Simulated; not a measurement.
# 10 Cl2 in a periodic box: molecular dynamics

The plan is to see how the packed molecules move, order and perhaps react. The start is relaxed first. Runs: 140 steps of 3 fs under a Langevin thermostat at 250 K; 150 steps of 2 fs under a Langevin thermostat and barostat at 250 K and 1 GPa. The molecules were packed at random to 1.744 g/cm³.

All numbers below are computed with an electronic-structure code (DFT PBE+D3(BJ), plane waves, PAW, scalar-relativistic, no spin polarisation).

## (1) The system as given

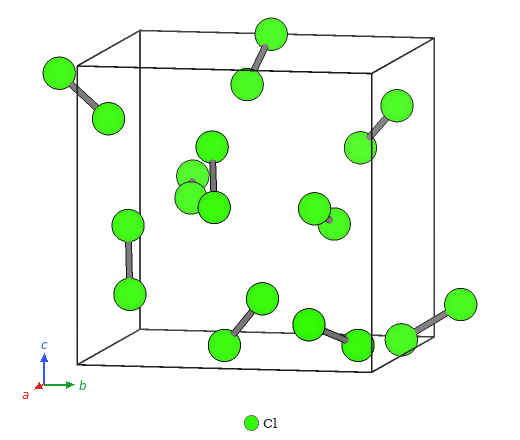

The starting structure, seen slightly off an axis (chlorine green). Each atom of the cell is drawn once.

Coordinates:

```
CELL_PARAMETERS angstrom
8.77205 0.00000 0.00000
0.00000 8.77205 0.00000
0.00000 0.00000 8.77205
ATOMIC_POSITIONS crystal
Cl 0.24620 0.92469 0.00038
Cl 0.20180 0.11686 0.11813
Cl 0.74945 0.43103 0.02901
Cl 0.81435 0.57430 0.19643
Cl 0.01370 0.16669 0.50134
Cl 0.23506 0.20774 0.45569
Cl 0.61771 0.00910 0.76126
Cl 0.57885 0.83368 0.90440
Cl 0.47760 0.67937 0.46025
Cl 0.26185 0.70006 0.38414
Cl 0.98608 0.85427 0.75110
Cl 0.89555 0.71098 0.59605
Cl 0.26416 0.40473 0.84355
Cl 0.09603 0.45071 0.99317
Cl 0.64156 0.08700 0.17824
Cl 0.59626 0.07116 0.40288
Cl 0.71266 0.38146 0.68706
Cl 0.84315 0.41660 0.50131
Cl 0.86121 0.90874 0.05439
Cl 0.02957 0.77805 0.14010
```

## (2) Relaxing the start

input.yaml reads:

```yaml
accuracy: low
crystal:
  lattice:
    - [8.772053, 0.0, 0.0]
    - [0.0, 8.772053, 0.0]
    - [0.0, 0.0, 8.772053]
  atoms:
    - { symbol: Cl, position: [0.2462042, -0.0753136, 0.000384] }
    - { symbol: Cl, position: [0.2017951, 0.1168644, 0.1181334] }
    - { symbol: Cl, position: [0.7494451, 0.4310279, 0.0290127] }
    - { symbol: Cl, position: [0.8143505, 0.5743, 0.1964339] }
    - { symbol: Cl, position: [0.0137027, 0.1666864, 0.5013414] }
    - { symbol: Cl, position: [0.2350625, 0.207735, 0.455687] }
    - { symbol: Cl, position: [0.6177055, 1.0091002, 0.7612637] }
    - { symbol: Cl, position: [0.57885, 0.8336835, 0.9044025] }
    - { symbol: Cl, position: [0.4775975, 0.679372, 0.4602531] }
    - { symbol: Cl, position: [0.2618455, 0.7000557, 0.3841428] }
    - { symbol: Cl, position: [0.9860813, 0.8542736, 0.7511019] }
    - { symbol: Cl, position: [0.8955478, 0.7109836, 0.5960498] }
    - { symbol: Cl, position: [0.2641636, 0.4047307, 0.8435457] }
    - { symbol: Cl, position: [0.0960313, 0.4507099, 0.9931682] }
    - { symbol: Cl, position: [0.6415634, 0.0869995, 0.1782379] }
    - { symbol: Cl, position: [0.5962576, 0.0711561, 0.402884] }
    - { symbol: Cl, position: [0.7126594, 0.3814625, 0.6870638] }
    - { symbol: Cl, position: [0.843154, 0.4165975, 0.5013053] }
    - { symbol: Cl, position: [0.8612094, 0.9087359, 0.054392] }
    - { symbol: Cl, position: [1.0295653, 0.7780454, 0.1400997] }
basis:
  ecutwfc: 420.0
kpoints:
  mp_grid: { grid: [1, 1, 1] }
hamiltonian:
  xc: pbe
  dispersion: d3bj
scf:
  occupations: { method: fermi_dirac, width: 0.05 }
  lower_state_search: "off"
relax:
  f_tol: 0.3
  max_steps: 15
  adjacent_minimum: "off"
```

The run is started by

```console
$ dft run input.yaml --threads 1 --pin off --max-ram 3072MiB --backend cpu --events-out ev --progress --plain --runs-dir out
```

Output, cut to the lines that bear on the results:

```text
Warning: RAYON_NUM_THREADS=1 ignored (pool sized by the plan → 1); use --threads N
[...]
Pseudopotentials: kind: paw
Pseudopotential: Cl, paw, valence charge 7, recommended cutoff 420 eV (normal), Cl.paw
Functional definition: PBE
[...]
Crystal: 20 atoms, lattice volume = 675.000 Å³
Basis set: ecut = 420 eV, 13205 PW (Γ), exchange–correlation on 120×120×120 points (8 copies of the dense FFT grid, shifted against one another)
Bands: 90, of which v1, the nominal top of the filled ones, is band 70 counted from 1 (69 counted from 0)
Symmetry: 1 space group operations
Space group: P1 (ITA 1), of the structure as read, at distance tolerance 8.8e-5 Å
k-points: 1
[...]
SCF iter   1: F=—  HF=-21588.094204 eV  |F-HF|=—  |Δ(HF+E_count)|=         —  Δρ=3.92e-3  dr2=1.29e-1  ethr=1.77e-3  ⟨swp⟩=7.0  Hψ=385  notcnv=0  defer=3
[...]
relax step   1: F+E_penalty+E_count = -21588.05083582 eV  Δ(F+E_penalty+E_count) = +0.000e0 eV  max|allowed force component| = 1.520e0 eV/Å  Δτ_max = 0.0000 Å  (6 SCF iters, dr2 threshold 1.00e-4 eV, accepted)
[...]
relax step   3: F+E_penalty+E_count = -21590.11840131 eV  Δ(F+E_penalty+E_count) = -7.986e-1 eV  max|allowed force component| = 6.669e-1 eV/Å  Δτ_max = 0.1949 Å  (8 SCF iters, accepted)
[...]
relax step   4: F+E_penalty+E_count = -21590.65603433 eV  Δ(F+E_penalty+E_count) = -5.376e-1 eV  max|allowed force component| = 7.235e-1 eV/Å  Δτ_max = 0.1999 Å  (5 SCF iters, dr2 threshold 1.00e-4 eV, accepted)
```

## (3) More of the same log: start relaxed

Output, continued:

```text
preconditioner: auto → Resta (q_TF=auto, 2.099 Å⁻¹)  ε∞=3.3  [insulator: Δε(μ)=1.217 eV  Ē_g=11.114 eV  σ=0.050 eV  W_gap=1.00  n_scr=92 (ndim 8)  ℏωp=16.9 eV  f_vac=0.201  D(μ)=0.00/eV (n_scr^D=0)  ε∞_Penn≈3.3]
relax step   5: F+E_penalty+E_count = -21590.99403287 eV  Δ(F+E_penalty+E_count) = -3.380e-1 eV  max|allowed force component| = 6.060e-1 eV/Å  Δτ_max = 0.1949 Å  (5 SCF iters, dr2 threshold 1.00e-4 eV, accepted)
preconditioner: auto → Resta (q_TF=auto, 2.099 Å⁻¹)  ε∞=3.3  [insulator: Δε(μ)=1.182 eV  Ē_g=11.099 eV  σ=0.050 eV  W_gap=1.00  n_scr=92 (ndim 8)  ℏωp=16.9 eV  f_vac=0.197  D(μ)=0.00/eV (n_scr^D=0)  ε∞_Penn≈3.3]
relax step   6: F+E_penalty+E_count = -21591.27530923 eV  Δ(F+E_penalty+E_count) = -2.813e-1 eV  max|allowed force component| = 5.709e-1 eV/Å  Δτ_max = 0.1989 Å  (5 SCF iters, dr2 threshold 1.00e-4 eV, accepted)
preconditioner: auto → Resta (q_TF=auto, 2.099 Å⁻¹)  ε∞=3.3  [insulator: Δε(μ)=1.115 eV  Ē_g=11.100 eV  σ=0.050 eV  W_gap=1.00  n_scr=92 (ndim 8)  ℏωp=16.9 eV  f_vac=0.192  D(μ)=0.00/eV (n_scr^D=0)  ε∞_Penn≈3.3]
relax step   7: F+E_penalty+E_count = -21591.46047950 eV  Δ(F+E_penalty+E_count) = -1.852e-1 eV  max|allowed force component| = 4.685e-1 eV/Å  Δτ_max = 0.1945 Å  (5 SCF iters, dr2 threshold 1.00e-4 eV, accepted)
preconditioner: auto → Resta (q_TF=auto, 2.099 Å⁻¹)  ε∞=3.3  [insulator: Δε(μ)=1.103 eV  Ē_g=11.112 eV  σ=0.050 eV  W_gap=1.00  n_scr=92 (ndim 8)  ℏωp=16.9 eV  f_vac=0.190  D(μ)=0.00/eV (n_scr^D=0)  ε∞_Penn≈3.3]
relax step   8: F+E_penalty+E_count = -21591.57627257 eV  Δ(F+E_penalty+E_count) = -1.158e-1 eV  max|allowed force component| = 4.512e-1 eV/Å  Δτ_max = 0.2000 Å  (5 SCF iters, dr2 threshold 1.00e-4 eV, accepted)
preconditioner: auto → Resta (q_TF=auto, 2.099 Å⁻¹)  ε∞=3.3  [insulator: Δε(μ)=1.130 eV  Ē_g=11.129 eV  σ=0.050 eV  W_gap=1.00  n_scr=92 (ndim 8)  ℏωp=16.9 eV  f_vac=0.189  D(μ)=0.00/eV (n_scr^D=0)  ε∞_Penn≈3.3]
relax step   9: F+E_penalty+E_count = -21591.70415880 eV  Δ(F+E_penalty+E_count) = -1.279e-1 eV  max|allowed force component| = 3.735e-1 eV/Å  Δτ_max = 0.1951 Å  (5 SCF iters, dr2 threshold 1.00e-4 eV, accepted)
preconditioner: auto → Resta (q_TF=auto, 2.099 Å⁻¹)  ε∞=3.3  [insulator: Δε(μ)=1.197 eV  Ē_g=11.144 eV  σ=0.050 eV  W_gap=1.00  n_scr=92 (ndim 8)  ℏωp=16.9 eV  f_vac=0.188  D(μ)=0.00/eV (n_scr^D=0)  ε∞_Penn≈3.3]
relax step  10: F+E_penalty+E_count = -21591.81123109 eV  Δ(F+E_penalty+E_count) = -1.071e-1 eV  max|allowed force component| = 3.097e-1 eV/Å  Δτ_max = 0.1951 Å  (5 SCF iters, dr2 threshold 9.56e-5 eV, accepted)
preconditioner: auto → Resta (q_TF=auto, 2.099 Å⁻¹)  ε∞=3.3  [insulator: Δε(μ)=1.238 eV  Ē_g=11.149 eV  σ=0.050 eV  W_gap=1.00  n_scr=92 (ndim 8)  ℏωp=16.9 eV  f_vac=0.189  D(μ)=0.00/eV (n_scr^D=0)  ε∞_Penn≈3.3]
relax step  11: F+E_penalty+E_count = -21591.88925838 eV  Δ(F+E_penalty+E_count) = -7.803e-2 eV  max|allowed force component| = 2.504e-1 eV/Å  Δτ_max = 0.1951 Å  (8 SCF iters, accepted)
preconditioner: auto → Resta (q_TF=auto, 2.099 Å⁻¹)  ε∞=3.3  [insulator: Δε(μ)=1.276 eV  Ē_g=11.147 eV  σ=0.050 eV  W_gap=1.00  n_scr=92 (ndim 8)  ℏωp=16.9 eV  f_vac=0.188  D(μ)=0.00/eV (n_scr^D=0)  ε∞_Penn≈3.3]
relax step  12: F+E_penalty+E_count = -21591.96286635 eV  Δ(F+E_penalty+E_count) = -7.361e-2 eV  max|allowed force component| = 3.351e-1 eV/Å  Δτ_max = 0.1986 Å  (8 SCF iters, accepted)
preconditioner: auto → Resta (q_TF=auto, 2.099 Å⁻¹)  ε∞=3.3  [insulator: Δε(μ)=1.291 eV  Ē_g=11.143 eV  σ=0.050 eV  W_gap=1.00  n_scr=92 (ndim 8)  ℏωp=16.9 eV  f_vac=0.188  D(μ)=0.00/eV (n_scr^D=0)  ε∞_Penn≈3.3]
relax step  13: F+E_penalty+E_count = -21592.02266543 eV  Δ(F+E_penalty+E_count) = -5.980e-2 eV  max|allowed force component| = 3.139e-1 eV/Å  Δτ_max = 0.1987 Å  (8 SCF iters, accepted)
preconditioner: auto → Resta (q_TF=auto, 2.099 Å⁻¹)  ε∞=3.3  [insulator: Δε(μ)=1.285 eV  Ē_g=11.145 eV  σ=0.050 eV  W_gap=1.00  n_scr=92 (ndim 8)  ℏωp=16.9 eV  f_vac=0.189  D(μ)=0.00/eV (n_scr^D=0)  ε∞_Penn≈3.3]
relax step  14: F+E_penalty+E_count = -21592.07334532 eV  Δ(F+E_penalty+E_count) = -5.068e-2 eV  max|allowed force component| = 1.841e-1 eV/Å  Δτ_max = 0.1950 Å  (8 SCF iters, accepted)
Free energy (F): -21592.073345 eV
Harris-Foulkes:  -21592.073345 eV  (|F-HF|=2.80e-8)
Internal energy: -21592.073337 eV  (E = F + TS)
E sigma→0 (E₀):  -21592.073341 eV
Entropy (-TS):   -0.000009 eV (-0.000 meV/atom)
Fermi energy:    0.178430 eV
--- Per-component energies (eV) ---
  E_band       = -895.422542
[...]
  E_kinetic    = 3190.047818
  E_local      = -6774.855391  (includes V_loc(G=0)·N_el)
  E_nonlocal   = 573.213824
  E_hartree    = 2229.367178
  E_xc         = -2122.138735
  E_vxc        = -2412.562524  (∫ρ·V_xc dr)
  E_paw        = -13178.464438  (= ΣΔE_a)
  E_vpaw       = 69.997418  (= ΣTr[D̂ρ^β])
  E_aug_tail   = 0.001845  (compensation charges beyond the density's cutoff)
  E_ewald      = -5506.746927
  E_disp       = -2.498511  (pairwise vdW)
  E_smearing   = -0.000009  (= −TS)
  E_closure    = -0.000000  (closes the sum)
  Σ components = -21592.073345   (vs F -21592.073345, Δ=0.00e0)
--- Forces (eV/Å), atoms counted from 1 ---
  atom   1  Cl    -0.03628859     0.10210609     0.05559550
  atom   2  Cl     0.01921608    -0.06692124    -0.04500051
  atom   3  Cl    -0.04482457    -0.02069851    -0.02071323
  atom   4  Cl     0.07315035     0.02251337     0.00336252
  atom   5  Cl     0.18406152     0.00325017     0.01125870
  atom   6  Cl    -0.17302224     0.03157314    -0.02817002
  atom   7  Cl    -0.02258419    -0.13291868    -0.00625467
  atom   8  Cl     0.00990256     0.13812386     0.00116795
  atom   9  Cl    -0.09685442     0.06521731    -0.01267288
  atom  10  Cl     0.07724853    -0.06590292     0.04093043
  atom  11  Cl    -0.04444970    -0.10874007    -0.04463746
  atom  12  Cl     0.03470784     0.08933420     0.07517109
  atom  13  Cl     0.04568397     0.01529628    -0.00151724
  atom  14  Cl    -0.03161308     0.02159904     0.01346120
  atom  15  Cl     0.01779712    -0.03346863     0.11125784
  atom  16  Cl    -0.01896337    -0.02779554    -0.14409760
  atom  17  Cl     0.05340054     0.04079062    -0.14638434
  atom  18  Cl    -0.01702013    -0.06390700     0.14300580
  atom  19  Cl     0.08331069    -0.04030943     0.02433278
  atom  20  Cl    -0.11285944     0.03086843    -0.03007664
  max |Σ_I F_I| component: 1.92e-5 eV/Å
--- Relaxed structure (14 steps of the walk, 14 accepted, 0 SCFs on fresh bases) ---
  F+E_penalty+E_count = -21592.07334532 eV   max|allowed force component| = 1.841e-1 eV/Å
  atoms:
    - { symbol: Cl, position: [0.211298873690571, 0.05807764830805359, -0.11268612106870322] }
    - { symbol: Cl, position: [0.15866790926674212, 0.1945102575035673, 0.06353682843918541] }
    - { symbol: Cl, position: [0.8087414125281948, 0.45631765486478576, 0.014711053664617712] }
    - { symbol: Cl, position: [0.8597254757431614, 0.476372704710933, 0.2388704086874635] }
    - { symbol: Cl, position: [0.018231966044630548, 0.14445388182351562, 0.4686324256194001] }
    - { symbol: Cl, position: [0.24878620514399527, 0.11238401101851364, 0.4724858545473487] }
    - { symbol: Cl, position: [0.5994390612538544, 1.0137054739378486, 0.7627419479936413] }
    - { symbol: Cl, position: [0.537485785336877, 0.7901488590678907, 0.7847429538052696] }
    - { symbol: Cl, position: [0.4608506437754661, 0.5707812219666638, 0.4283892115418004] }
    - { symbol: Cl, position: [0.28769179813843754, 0.7226724596458008, 0.4324016082047779] }
    - { symbol: Cl, position: [1.0055732425132757, 0.8391317483075043, 0.7376209936948306] }
    - { symbol: Cl, position: [0.9087596192348003, 0.6696192689913175, 0.6130227823651216] }
    - { symbol: Cl, position: [0.33621148175899396, 0.49561122621458226, 0.8421291204954439] }
    - { symbol: Cl, position: [0.21910468165194508, 0.6117145947939601, 1.0038522946000852] }
    - { symbol: Cl, position: [0.5598353309579528, 0.06156587137518611, 0.18942662924695916] }
    - { symbol: Cl, position: [0.5805486745217849, 0.04011191009869041, 0.4218363605291101] }
    - { symbol: Cl, position: [0.6602683514687077, 0.3551945010133209, 0.7304415650085428] }
    - { symbol: Cl, position: [0.723521619181876, 0.38666977692429766, 0.5036037625679229] }
    - { symbol: Cl, position: [0.8672549599799018, 0.8954282867636799, 0.14425697596282308] }
    - { symbol: Cl, position: [1.0707946078088315, 0.8127348426698884, 0.2188861440943582] }
```

Run time: 53 s. Hardware: 1 thread of Intel Xeon Platinum 8259CL at 2.50GHz (Skylake/Cascade Lake), shared host; peak memory 0.58 GiB.

Relaxation path:

```csv
step,energy from step 1 (eV/cell),largest force component (eV/Å)
1,0.0000,1.5202
2,-1.2690,0.9019
3,-2.0676,0.6669
4,-2.6052,0.7235
5,-2.9432,0.6060
6,-3.2245,0.5709
7,-3.4096,0.4685
8,-3.5254,0.4512
9,-3.6533,0.3735
10,-3.7604,0.3097
11,-3.8384,0.2504
12,-3.9120,0.3351
13,-3.9718,0.3139
14,-4.0225,0.1841
```

Step 1 is the start.

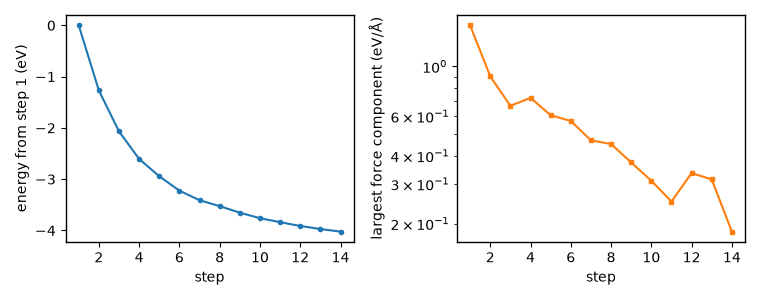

Energy and largest force along the relaxation.

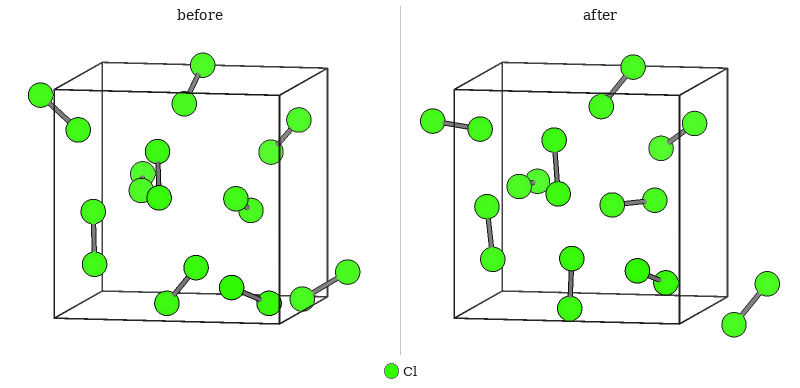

Before and after, at one scale. Each atom of the cell is drawn once.

Largest move: Cl14, 1.78 Å.

## (4) Run 1

140 steps of 3 fs under a Langevin thermostat at 250 K, from the relaxed start.

input.yaml reads:

```yaml
accuracy: low
crystal:
  lattice:
    - [8.772053, 0.0, 0.0]
    - [0.0, 8.772053, 0.0]
    - [0.0, 0.0, 8.772053]
  atoms:
    - { symbol: Cl, position: [0.21129887, 0.05807765, -0.11268612] }
    - { symbol: Cl, position: [0.15866791, 0.19451026, 0.06353683] }
    - { symbol: Cl, position: [0.80874141, 0.45631765, 0.01471105] }
    - { symbol: Cl, position: [0.85972548, 0.4763727, 0.23887041] }
    - { symbol: Cl, position: [0.01823197, 0.14445388, 0.46863243] }
    - { symbol: Cl, position: [0.24878621, 0.11238401, 0.47248585] }
    - { symbol: Cl, position: [0.59943906, 1.01370547, 0.76274195] }
    - { symbol: Cl, position: [0.53748579, 0.79014886, 0.78474295] }
    - { symbol: Cl, position: [0.46085064, 0.57078122, 0.42838921] }
    - { symbol: Cl, position: [0.2876918, 0.72267246, 0.43240161] }
    - { symbol: Cl, position: [1.00557324, 0.83913175, 0.73762099] }
    - { symbol: Cl, position: [0.90875962, 0.66961927, 0.61302278] }
    - { symbol: Cl, position: [0.33621148, 0.49561123, 0.84212912] }
    - { symbol: Cl, position: [0.21910468, 0.61171459, 1.00385229] }
    - { symbol: Cl, position: [0.55983533, 0.06156587, 0.18942663] }
    - { symbol: Cl, position: [0.58054867, 0.04011191, 0.42183636] }
    - { symbol: Cl, position: [0.66026835, 0.3551945, 0.73044157] }
    - { symbol: Cl, position: [0.72352162, 0.38666978, 0.50360376] }
    - { symbol: Cl, position: [0.86725496, 0.89542829, 0.14425698] }
    - { symbol: Cl, position: [1.07079461, 0.81273484, 0.21888614] }
basis:
  ecutwfc: 420.0
kpoints:
  mp_grid: { grid: [1, 1, 1] }
hamiltonian:
  xc: pbe
  dispersion: d3bj
scf:
  occupations: { method: fermi_dirac, width: 0.05 }
  lower_state_search: "off"
md:
  timestep: 3.0
  n_steps: 140
  ensemble: nvt_langevin
  temperature: 250.0
  initial_velocities: maxwell_boltzmann
  seed: 832680
  friction: 0.02
```

The run is started by

```console
$ dft run input.yaml --threads 1 --pin off --max-ram 3072MiB --backend cpu --events-out ev --progress --plain --runs-dir out
```

Output, cut to the lines that bear on the results:

```text
Warning: md: disabling space-group detection — thermal motion breaks the input geometry's symmetry, so no spatial operation reduces the k-mesh or symmetrises the density; time reversal is kept, so that k and −k are solved as one point where they differ and the mesh holds both, and exact [...]
Warning: RAYON_NUM_THREADS=1 ignored (pool sized by the plan → 1); use --threads N
[...]
[... 3 set-up lines as earlier in the session ...]
[...]
Crystal: 20 atoms, lattice volume = 675.000 Å³
[...]
md step     3: t =     9.00 fs  T =   215.4 K  F+E_penalty+E_count = -21591.97210713 eV  E_kin = 0.556893 eV  (8 SCF iters)
[...]
md step     6: t =    18.00 fs  T =   219.6 K  F+E_penalty+E_count = -21591.90511424 eV  E_kin = 0.567801 eV  (6 SCF iters)
[...]
md step     9: t =    27.00 fs  T =   255.1 K  F+E_penalty+E_count = -21591.94179473 eV  E_kin = 0.659596 eV  (6 SCF iters)
md step    10: t =    30.00 fs  T =   260.4 K  F+E_penalty+E_count = -21591.94363821 eV  E_kin = 0.673295 eV  (8 SCF iters)
md step    11: t =    33.00 fs  T =   264.2 K  F+E_penalty+E_count = -21591.93649414 eV  E_kin = 0.682970 eV  (6 SCF iters)
```

## (5) The output, continued: dynamics from the start

The log, continued, cut to the lines that bear on the results:

```text
md step    12: t =    36.00 fs  T =   305.7 K  F+E_penalty+E_count = -21591.91399946 eV  E_kin = 0.790176 eV  (6 SCF iters)
[...]
md step    28: t =    84.00 fs  T =   233.2 K  F+E_penalty+E_count = -21591.49222120 eV  E_kin = 0.602876 eV  (7 SCF iters)
[...]
md step    44: t =   132.00 fs  T =   250.6 K  F+E_penalty+E_count = -21591.64797776 eV  E_kin = 0.647977 eV  (6 SCF iters)
[...]
  atom   3  Cl    -0.01603518    -0.37082841     0.53200224
  atom   4  Cl     0.38653680     0.54484153    -0.69116195
  atom   5  Cl     0.47287693    -0.14448710     0.18090155
  atom   6  Cl    -0.04753891     0.05192762    -0.12531612
  atom   7  Cl    -0.01167325    -0.00916816    -0.04908497
  atom   8  Cl    -0.00549260    -0.09351558    -0.05170945
[...]
--- MD trajectory: 140 steps, t = 0.0 → 420.0 fs ---
  final state: T = 206.1 K   F+E_penalty+E_count = -21591.55027895 eV   E_kin = 0.532911 eV
```

Wall time 8.4 min (1 thread of Intel Xeon Platinum 8259CL at 2.50GHz (Skylake/Cascade Lake), shared host); peak memory 0.6 GiB.

[end of part 1 of 3]
